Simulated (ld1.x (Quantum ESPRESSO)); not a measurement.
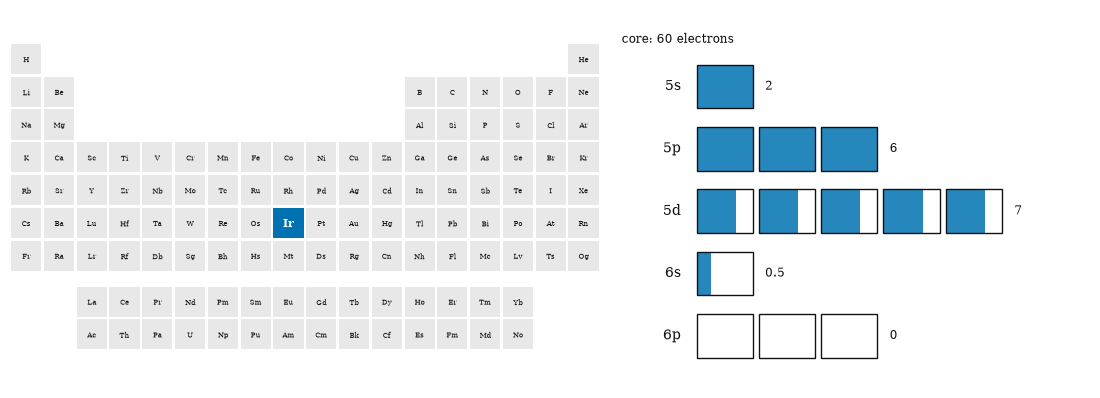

*Left, the place of iridium in the periodic table; right, the valence shells of the reference configuration: a box for each of the 2l + 1 orbitals, shaded by the share of the shell that is filled, with the electron count at the right. The shells are those of the unaltered input.*

Pseudopotential generation for Ir

Iridium (Ir, Z = 77), core [Kr] 4d10 4f14, reference valence 5s2 5p6 5d7 6s0.5 6p0 (an ion of charge +1.5), valence charge 17. (This line and the method describe the unaltered input from which the odd one was made.) Level asked for: TM potential, PBE, scalar-relativistic, made with ld1.x (Quantum ESPRESSO) 7.5.

**Outcome**

- outcome: refused by the program
- hardware: 1 CPU thread, shared host

**What went wrong**

One thing in this input was made wrong on purpose: count of waves off by -1. The generator stopped with the message “ld1_setup: mismatch between lloc and l of the wavefunction chosen for local potential”.

**Input file**
```
 &input
   title='Ir', zed=77., rel=1, dft='PBE', iswitch=3,
   config='[Xe] 4f14 5d7 6s0.5 6p0',
   nld=3, rlderiv=1.95, eminld=-10.0, emaxld=5.0, deld=0.04
 /
 &inputp
   pseudotype=2, tm=.true., lloc=2,
   nlcc=.false.,
   file_pseudopw='Ir.UPF', file_wfcaegen='ae.wfc', file_wfcncgen='nc.wfc', file_beta='beta', file_chi='chi'
 /
2
5S  1  0   2.00   0.00  1.50  1.50  0.0
5P  2  1   6.00   0.00  1.80  1.80  0.0
5D  3  2   7.00   0.00  1.25  1.25  0.0
 &test
   configts(1)='5s2 5p6 5d7 6s0.5 6p0'
 /
```

Command:
```bash
ld1.x < Ir.in > Ir.out
```

**The program's output**
```
     Program LD1 v.7.5

 %%%%%%%%%%%%%%%%%%%%%%%%%%%%%%%%%%%%%%%%%%%%%%%%%%%%%%%%%%%%%%%%%%%%%%%%%%%%%%
     Error in routine ld1_setup (2):
     mismatch between lloc and l of the wavefunction chosen for local potential
 %%%%%%%%%%%%%%%%%%%%%%%%%%%%%%%%%%%%%%%%%%%%%%%%%%%%%%%%%%%%%%%%%%%%%%%%%%%%%%

     stopping ...
```

Timing: the calculation behind this lasted 0.01 s of wall time on one thread (processor not recorded).
